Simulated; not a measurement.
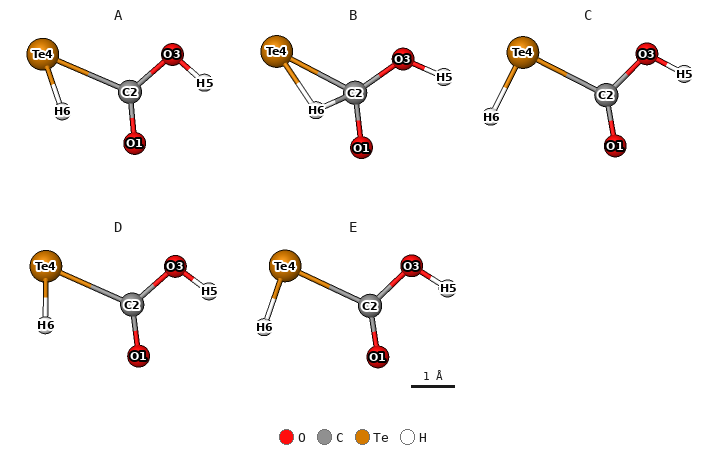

5 geometries from one relaxation of CH$_{2}$O$_{2}$Te, in shuffled order. Style: ball-and-stick. Shown face on.

The run prepares an end point of a later path (hydrogen shift) calculation, from a guessed geometry.

All numbers below come from RKS PBE-D4/def2-SVP. Set-up: no spin polarisation; force threshold 0.02 eV/Å; at most 50 steps.

Q: Order the frames from highest to lowest energy.

A: B, A, D, E, C. They are steps 0, 4, 6, 8, 15, at +78.5 kcal/mol, +22.9 kcal/mol, +8.78 kcal/mol, +1.94 kcal/mol relative to the last. The atom that moves furthest after the best rigid fit is H6 (1.43 Å). Largest moves by element: H 1.43 Å, O 0.47 Å, C 0.39 Å, Te 0.34 Å. Some distances before and after: C2–H6 1.090 → 2.739 Å, O1–H6 1.435 → 2.977 Å, C2–Te4 2.068 → 2.180 Å, O1–C2 1.284 → 1.204 Å. Bonds break: C2–H6 (1.09 → 2.74 Å). Among the angles between lasting bonds that change: C2–Te4–H6 31.8° → 89.5°, C2–O3–H5 121.2° → 106.2°, O3–C2–Te4 117.2° → 107.4°. Groups turn about C2–Te4 by about 35°. Over 15 geometry steps the energy falls by 78.5 kcal/mol. The largest force component goes from 7.1 to 0.018 eV/Å.

The PBE-D4/def2-SVP relaxation behind this (6 atoms in its input) took 30 s on one thread of Arm Neoverse V2, with a peak memory of 0.14 GiB. Command: `dft run input.yaml --threads 1 --pin off --max-ram 2048MiB --backend cpu --events-out ev --progress --plain --runs-dir out`. The host was shared, so the time is rough. The program was a development build.
